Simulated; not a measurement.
# Geometry relaxation of HfH₂ClO₂

The run: geometry relaxation of HfH₂ClO₂, multiplicity 2. Method and program: r2SCAN/def2-SVP, UKS, core potentials def2-SVP.

Figures and captions count atoms from 1; the log counts them from 0 in places.

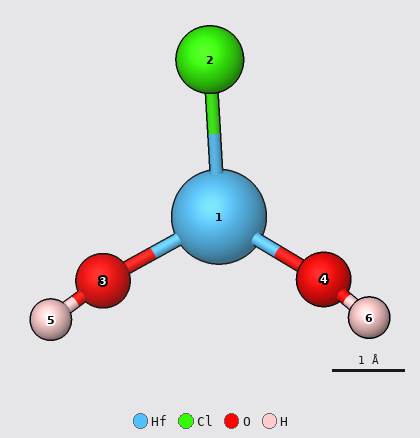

Fig. 1: The input geometry (ball-and-stick view, seen on its broad side; atoms are numbered from 1 in the order of the input). Sticks mark near contacts.

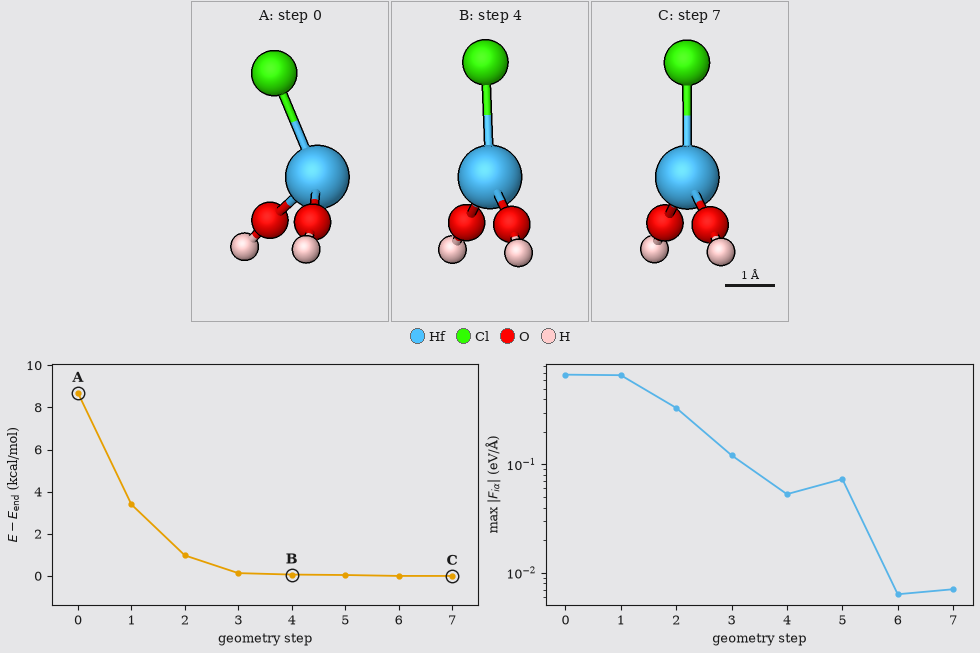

Fig. 2: Frames of the relaxation (ball-and-stick view, seen at an oblique angle) above the curves, on which the letters mark them (the first geometry is step 0 here and step 1 in the log).

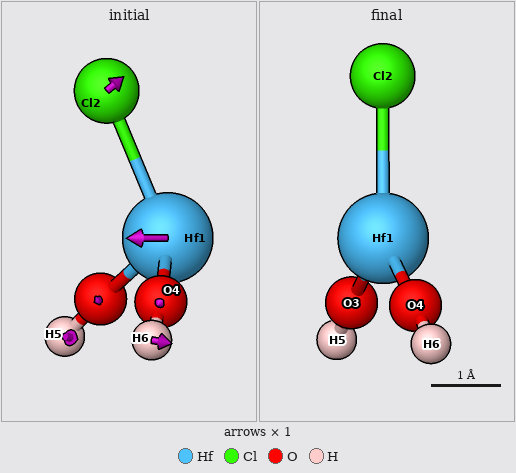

Fig. 3: Before (left) and after (right) the relaxation, at one scale (ball-and-stick view, seen at an oblique angle). The pink arrows give the displacements, at true length. The largest move after the best rigid fit is that of Hf1, 0.65 Å. By element the largest moves are Hf 0.65 Å, Cl 0.35 Å, H 0.33 Å, O 0.14 Å. Among the contacts that change: Hf1–Cl2 2.357 → 2.383 Å, Hf1–O3 1.897 → 1.918 Å, O3–H5 0.952 → 0.958 Å. Among the angles that change: Cl2–Hf1–O3 108.9° → 120.3°, O3–Hf1–O4 110.9° → 119.4°, Hf1–O3–H5 171.0° → 175.2°. After 7 geometry steps the energy has fallen by 8.69 kcal/mol. The largest force component goes from 0.67 to 0.0071 eV/Å. (Atoms are counted from 1 in the order of the input.)

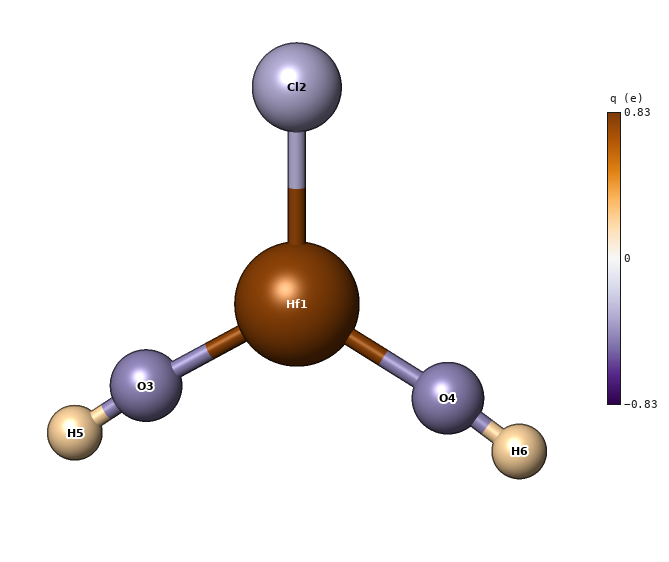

Fig. 4: Mulliken charges, as the colour of each atom (ball-and-stick view, seen at a tilt; atoms are numbered from 1 in the order of the input). By element: Hf +0.79, Cl −0.33, O −0.44 and H +0.21 e.

The input that produced these results follows, with the program's output.

### Input
```yaml
crystal:
  periodic: [false, false, false]
  atoms:
    - symbol: Hf
      position_ang: [0.098690, -0.403750, -0.023700]
    - symbol: Cl
      position_ang: [2.292700, -1.246870, -0.201240]
    - symbol: O
      position_ang: [-0.257230, 0.704790, -1.520890]
    - symbol: O
      position_ang: [-0.055410, 0.574120, 1.593960]
    - symbol: H
      position_ang: [-0.457210, 1.368980, -2.172410]
    - symbol: H
      position_ang: [-0.165190, 1.177700, 2.321450]
basis:
  gaussian: {orbitals: def2-SVP}
magnetization: {spin_polarized: true, initial_magnetization: 1}
hamiltonian: {xc: {name: r2SCAN}}
relax: {}
```

Command:
```bash
dft run in.yaml --threads 1 --pin off --max-ram 3480MiB --events-out events.jsonl --progress --plain --runs-dir runs
```

### What the program printed
```
The last accepted step is kept in runs//last_step.txt (removed where the run ends without a failure and the disk answers)
Functional definition: r2SCAN
  name "r2SCAN"
  parameter k0 = 0.174
  parameter k1 = 0.065
  parameter a1 = 4.9479
  exchange = r2scan_x(k0 = k0, k1 = k1, a1 = a1)
  correlation = r2scan_c
911 factors; their error is unknown
mean field evaluation 1: about -17940.1851 eV, gradient 5.6e1 eV
mean field evaluation 2: about -17802.4619 eV, gradient 1.8e2 eV
mean field evaluation 4: about -17950.7313 eV, gradient 1.0e1 eV
mean field evaluation 8: about -17951.3222 eV, gradient 2.1e-1 eV
mean field evaluation 16: about -17951.2531 eV, gradient 8.0e-4 eV
mean field -17951.25313506 eV, -659.6963849171 hartree, gradient 7.0e-5 eV, S^2 0.752204; 0 other end points of the search recorded, 0 dependent functions left out
the calculation of the forces begins
reference -17951.25317545 eV, -659.6963864015 hartree; 24, 23 occupied and 64, 65 virtual orbitals, 911 factors
relax step   1: F+E_penalty+E_count = -17951.25313506 eV  Δ(F+E_penalty+E_count) = +0.000e0 eV  max|allowed force component| = 6.721e-1 eV/Å  Δτ_max = 0.0000 Å  (33 SCF iters, accepted)
these checks for a lower state are left out or cut short: starts, cluster_reference, orbital_swaps, neighbouring_geometries, increment
911 factors; their error is unknown
mean field -17951.48269201 eV, -659.7048209795 hartree, gradient 1.9e-5 eV, S^2 0.752504; 0 other end points of the search recorded, 0 dependent functions left out
the calculation of the forces begins
reference -17951.48273108 eV, -659.7048224151 hartree; 24, 23 occupied and 64, 65 virtual orbitals, 911 factors
relax step   2: F+E_penalty+E_count = -17951.48269201 eV  Δ(F+E_penalty+E_count) = -2.296e-1 eV  max|allowed force component| = 6.645e-1 eV/Å  Δτ_max = 0.1909 Å  (40 SCF iters, accepted)
these checks for a lower state are left out or cut short: starts, cluster_reference, orbital_swaps, neighbouring_geometries, increment
911 factors; their error is unknown
mean field evaluation 32: about -17951.5876 eV, gradient 4.8e-4 eV
mean field -17951.58759898 eV, -659.7086762394 hartree, gradient 3.5e-5 eV, S^2 0.752641; 0 other end points of the search recorded, 0 dependent functions left out
the calculation of the forces begins
reference -17951.58763629 eV, -659.7086776107 hartree; 24, 23 occupied and 64, 65 virtual orbitals, 911 factors
relax step   3: F+E_penalty+E_count = -17951.58759898 eV  Δ(F+E_penalty+E_count) = -1.049e-1 eV  max|allowed force component| = 3.319e-1 eV/Å  Δτ_max = 0.1980 Å  (41 SCF iters, accepted)
these checks for a lower state are left out or cut short: starts, cluster_reference, orbital_swaps, neighbouring_geometries, increment
911 factors; their error is unknown
mean field -17951.62407368 eV, -659.7100166598 hartree, gradient 3.4e-5 eV, S^2 0.752690; 0 other end points of the search recorded, 0 dependent functions left out
the calculation of the forces begins
reference -17951.62411050 eV, -659.7100180130 hartree; 24, 23 occupied and 64, 65 virtual orbitals, 911 factors
relax step   4: F+E_penalty+E_count = -17951.62407368 eV  Δ(F+E_penalty+E_count) = -3.647e-2 eV  max|allowed force component| = 1.213e-1 eV/Å  Δτ_max = 0.2000 Å  (40 SCF iters, accepted)
these checks for a lower state are left out or cut short: starts, cluster_reference, orbital_swaps, neighbouring_geometries, increment
911 factors; their error is unknown
mean field -17951.62705038 eV, -659.7101260518 hartree, gradient 1.2e-5 eV, S^2 0.752686; 0 other end points of the search recorded, 0 dependent functions left out
the calculation of the forces begins
reference -17951.62708724 eV, -659.7101274064 hartree; 24, 23 occupied and 64, 65 virtual orbitals, 911 factors
relax step   5: F+E_penalty+E_count = -17951.62705038 eV  Δ(F+E_penalty+E_count) = -2.977e-3 eV  max|allowed force component| = 5.314e-2 eV/Å  Δτ_max = 0.0361 Å  (37 SCF iters, accepted)
these checks for a lower state are left out or cut short: starts, cluster_reference, orbital_swaps, neighbouring_geometries, increment
911 factors; their error is unknown
mean field -17951.62798120 eV, -659.7101602587 hartree, gradient 9.8e-6 eV, S^2 0.752687; 0 other end points of the search recorded, 0 dependent functions left out
the calculation of the forces begins
reference -17951.62801810 eV, -659.7101616147 hartree; 24, 23 occupied and 64, 65 virtual orbitals, 911 factors
relax step   6: F+E_penalty+E_count = -17951.62798120 eV  Δ(F+E_penalty+E_count) = -9.308e-4 eV  max|allowed force component| = 7.324e-2 eV/Å  Δτ_max = 0.0249 Å  (37 SCF iters, accepted)
these checks for a lower state are left out or cut short: starts, cluster_reference, orbital_swaps, neighbouring_geometries, increment
911 factors; their error is unknown
mean field evaluation 64: about -17951.6298 eV, gradient 2.5e-5 eV
mean field -17951.62982144 eV, -659.7102278863 hartree, gradient 2.5e-5 eV, S^2 0.752687; 0 other end points of the search recorded, 0 dependent functions left out
the calculation of the forces begins
reference -17951.62985839 eV, -659.7102292442 hartree; 24, 23 occupied and 64, 65 virtual orbitals, 911 factors
relax step   7: F+E_penalty+E_count = -17951.62982144 eV  Δ(F+E_penalty+E_count) = -1.840e-3 eV  max|allowed force component| = 6.345e-3 eV/Å  Δτ_max = 0.0390 Å  (37 SCF iters, accepted)
these checks for a lower state are left out or cut short: starts, cluster_reference, orbital_swaps, neighbouring_geometries, increment
911 factors; their error is unknown
mean field -17951.62988129 eV, -659.7102300855 hartree, gradient 2.7e-5 eV, S^2 0.752687; 0 other end points of the search recorded, 0 dependent functions left out
the calculation of the forces begins
reference -17951.62991825 eV, -659.7102314437 hartree; 24, 23 occupied and 64, 65 virtual orbitals, 911 factors
relax step   8: F+E_penalty+E_count = -17951.62988129 eV  Δ(F+E_penalty+E_count) = -5.984e-5 eV  max|allowed force component| = 7.056e-3 eV/Å  Δτ_max = 0.0116 Å  (37 SCF iters, accepted)
911 factors; their error is unknown
mean field -17951.62988129 eV, -659.7102300855 hartree, gradient 2.8e-5 eV, S^2 0.752687; 1 other end points of the search recorded, 0 dependent functions left out
the calculation of the forces begins
reference -17951.62991825 eV, -659.7102314437 hartree; 24, 23 occupied and 64, 65 virtual orbitals, 911 factors
Total energy: -17951.62991825 eV, -659.7102314437 hartree
Atom 0 at     0.552504     0.063166    -0.033044 Å, force     0.005785    -0.007056    -0.001024 eV/Å
Atom 1 at     2.253333    -1.596686    -0.213943 Å, force    -0.005639     0.006093     0.000719 eV/Å
Atom 2 at    -0.246117     0.806146    -1.610821 Å, force    -0.001146     0.000985    -0.003943 eV/Å
Atom 3 at    -0.032432     0.664884     1.691796 Å, force    -0.002496     0.002318     0.006627 eV/Å
Atom 4 at    -0.691763     1.221847    -2.349952 Å, force     0.001141    -0.000569     0.002671 eV/Å
Atom 5 at    -0.379174     1.015612     2.513134 Å, force     0.002356    -0.001771    -0.005050 eV/Å
Dipole moment:    -0.532878     0.518010     0.055865 e Å
```

### Trajectory as extended XYZ (Å, eV, eV/Å), 8 frames, from step=1 to step=8
```
6
Properties=species:S:1:pos:R:3:forces:R:3 step=1 energy=-17951.25313
Hf    0.0987   -0.4037   -0.0237    0.6721   0.4888  -0.0239
Cl    2.2927   -1.2469   -0.2012    0.1352  -0.4084  -0.0259
O    -0.2572    0.7048   -1.5209   -0.4096  -0.3130  -0.1575
O    -0.0554    0.5741    1.5940   -0.3880  -0.3268   0.1828
H    -0.4572    1.3690   -2.1724   -0.0212   0.2905  -0.2388
H    -0.1652    1.1777    2.3215    0.0116   0.2690   0.2633
6
Properties=species:S:1:pos:R:3:forces:R:3 step=2 energy=-17951.48269
Hf    0.2492   -0.2865   -0.0285    0.4674   0.6645  -0.0062
Cl    2.3533   -1.4031   -0.2119   -0.2076  -0.1094   0.0087
O    -0.2994    0.7262   -1.5630   -0.1308  -0.3307   0.1145
O    -0.0898    0.5922    1.6428   -0.1504  -0.3164  -0.1138
H    -0.5279    1.3716   -2.2317    0.0071   0.0491  -0.0357
H    -0.2291    1.1746    2.3895    0.0142   0.0430   0.0325
6
Properties=species:S:1:pos:R:3:forces:R:3 step=3 energy=-17951.58760
Hf    0.3867   -0.1439   -0.0315    0.0068   0.3319   0.0114
Cl    2.3478   -1.4946   -0.2157   -0.1098  -0.0112   0.0058
O    -0.3335    0.7321   -1.5863    0.0924  -0.1028   0.0948
O    -0.1168    0.5956    1.6720    0.0700  -0.0960  -0.1103
H    -0.5656    1.3437   -2.2881   -0.0299  -0.0636   0.0314
H    -0.2623    1.1422    2.4468   -0.0294  -0.0582  -0.0332
6
Properties=species:S:1:pos:R:3:forces:R:3 step=4 energy=-17951.62407
Hf    0.5269   -0.0013   -0.0285   -0.0010  -0.0102  -0.0256
Cl    2.3005   -1.5890   -0.2332   -0.0516   0.0358   0.0180
O    -0.2717    0.7677   -1.5932   -0.0078   0.0878  -0.0843
O    -0.0583    0.6319    1.6855   -0.0099   0.0895   0.1213
H    -0.6669    1.2786   -2.3040    0.0317  -0.0975   0.0830
H    -0.3742    1.0872    2.4706    0.0386  -0.1054  -0.1123
6
Properties=species:S:1:pos:R:3:forces:R:3 step=5 energy=-17951.62705
Hf    0.5188    0.0168   -0.0307    0.0127  -0.0105  -0.0045
Cl    2.2821   -1.5777   -0.2221   -0.0253   0.0112   0.0069
O    -0.2667    0.7758   -1.6079    0.0135   0.0324   0.0028
O    -0.0514    0.6345    1.6945   -0.0014   0.0513   0.0328
H    -0.6653    1.2620   -2.3312   -0.0083  -0.0312   0.0067
H    -0.3612    1.0635    2.4946    0.0089  -0.0531  -0.0447
6
Properties=species:S:1:pos:R:3:forces:R:3 step=6 energy=-17951.62798
Hf    0.5154    0.0290   -0.0291    0.0122   0.0020  -0.0179
Cl    2.2702   -1.5725   -0.2227   -0.0201   0.0059   0.0086
O    -0.2636    0.7827   -1.6130    0.0397  -0.0146   0.0732
O    -0.0502    0.6422    1.6998    0.0266  -0.0027  -0.0605
H    -0.6609    1.2465   -2.3499   -0.0347   0.0099  -0.0389
H    -0.3546    1.0471    2.5121   -0.0237  -0.0005   0.0355
6
Properties=species:S:1:pos:R:3:forces:R:3 step=7 energy=-17951.62982
Hf    0.5441    0.0552   -0.0325   -0.0002   0.0063  -0.0001
Cl    2.2566   -1.5910   -0.2150    0.0011  -0.0042   0.0005
O    -0.2495    0.8015   -1.6114   -0.0001   0.0030  -0.0002
O    -0.0356    0.6601    1.6933   -0.0008   0.0036   0.0003
H    -0.6856    1.2272   -2.3507   -0.0004  -0.0039   0.0037
H    -0.3738    1.0219    2.5134    0.0003  -0.0047  -0.0043
6
Properties=species:S:1:pos:R:3:forces:R:3 step=8 energy=-17951.62988
Hf    0.5525    0.0632   -0.0330    0.0058  -0.0071  -0.0010
Cl    2.2533   -1.5967   -0.2139   -0.0056   0.0061   0.0007
O    -0.2461    0.8061   -1.6108   -0.0011   0.0010  -0.0039
O    -0.0324    0.6649    1.6918   -0.0025   0.0023   0.0066
H    -0.6918    1.2218   -2.3500    0.0011  -0.0006   0.0027
H    -0.3792    1.0156    2.5131    0.0024  -0.0018  -0.0050
```

### Results in brief

| quantity | value |
| --- | --- |
| outcome | converged |
| total energy | −659.710231 hartree |
| basis functions | 88 |
| largest force | 0.009 eV/Å |
| ⟨S²⟩ | 0.753 |
| SCF solution under orbital rotations | stable |
| dipole moment | 3.58 D |
| hardware | 1 thread of Intel Xeon @ 2.50GHz (Skylake/Cascade Lake), 64 GiB of memory available, shared host |
| wall time | 98 s |
| peak memory | 0.25 GiB |
